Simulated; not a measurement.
**CH$_{2}$AlBSb (doublet): density, localisation and related maps**

```xyz
6

C     0.1269    0.8596    1.5885
Al   -0.6480   -0.8312    1.9269
B    -1.2115    1.3786    1.9671
Sb   -3.0027    0.0141    2.5968
H    -1.5717    2.5416    2.0078
H     1.0560    1.3514    1.2747
```

Geometry: BLYP-D3(BJ)/def2-SVP; core potentials replace the inner electrons of Sb.

All numbers below come from an electronic-structure code, isolated molecule in a Gaussian basis; Kohn-Sham density functional theory, functional PBE0.

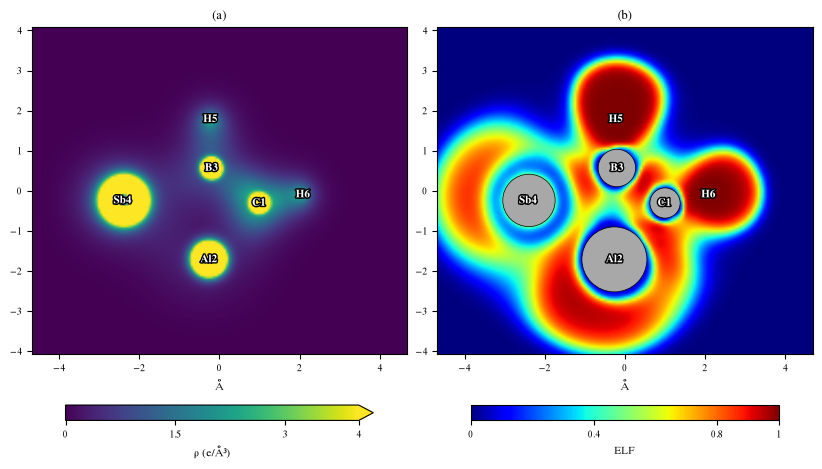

Figure 1. (a) electron density; (b) ELF on the molecular plane. Grey discs cover the atomic cores in the ELF map.

Question: Interpret the plot.

Answer: The plane passes through C, Al, B, Sb and H nuclei. C–B (1.48 Å): ρ at the midpoint is about 1.5 e/Å³; the ELF peaks at about 0.95 between the atoms: a covalent bond. C–Al (1.89 Å): the density is about 0.67 e/Å³ at the midpoint; the ELF peaks at about 0.85 in the valence shell of C, 0.7 Å from its nucleus, and is about 0.65 at the midpoint. Al–B (2.28 Å): ρ is about 0.37 e/Å³ halfway, with its minimum of 0.32 e/Å³ about 0.9 Å from Al; the ELF peaks at about 0.55 in the valence shell of B, 0.7 Å from its nucleus, and is about 0.35 at the midpoint. B–Sb (2.34 Å): the density is about 0.57 e/Å³ at the midpoint; the ELF peaks at about 0.90 in the valence shell of B, 0.9 Å from its nucleus, and drops to about 0.20 between the two atoms. Al–Sb (2.59 Å): ρ at the midpoint is about 0.4 e/Å³, with its minimum of 0.34 e/Å³ about 0.9 Å from Al; the ELF is about 0.65 at the midpoint. The ELF also peaks beside Al2 and Sb4, away from the bonds: non-bonding electrons, paired or unpaired.

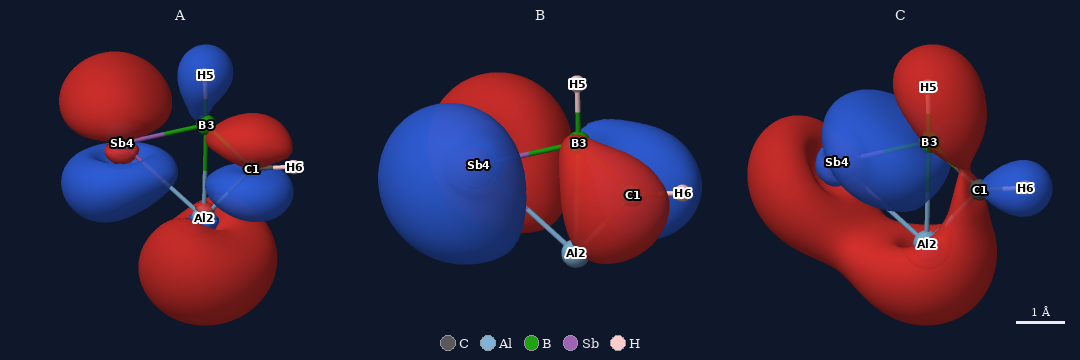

Figure 2. Three frontier orbitals at ±0.08 Å⁻³ᐟ² (red and blue are the two phases), in no order.

Question: Which picture is the HOMO−1, the HOMO and the LUMO? All are α orbitals.

Answer: C is the HOMO−1 (α) (−7.04 eV). It lies mainly on Sb4 (about 40 %), Al2 (about 25 %), B3 (about 20 %) and H5 (about 10 %); it is symmetric in the molecular plane (an in-plane orbital: σ, lone-pair or in-plane π type). B is the HOMO (α) (−5.94 eV). By Hirshfeld shares it lies mainly on Sb4 (about 65 %), C1 (about 20 %) and B3 (about 5 %); it changes sign across the molecular plane (π type); π-bonding across C1–Al2. A is the LUMO (α) (−3.14 eV). By Hirshfeld shares it lies mainly on Al2 (about 50 %), Sb4 (about 30 %) and C1 (about 10 %); it is symmetric in the molecular plane (an in-plane orbital: σ, lone-pair or in-plane π type).

Question: What is the gap between the highest occupied and lowest empty α orbitals?

Answer: 2.80 eV between the orbital energies.

Run time: the run behind this (6 atoms in its input) took 50 s of wall time on one thread of AMD EPYC (Zen 3). Launch command: `dft run input.yaml --threads 1 --pin off --max-ram 2610MiB --events-out events.jsonl --progress --plain --runs-dir runs`. The host was shared with other jobs. The program was a development build.
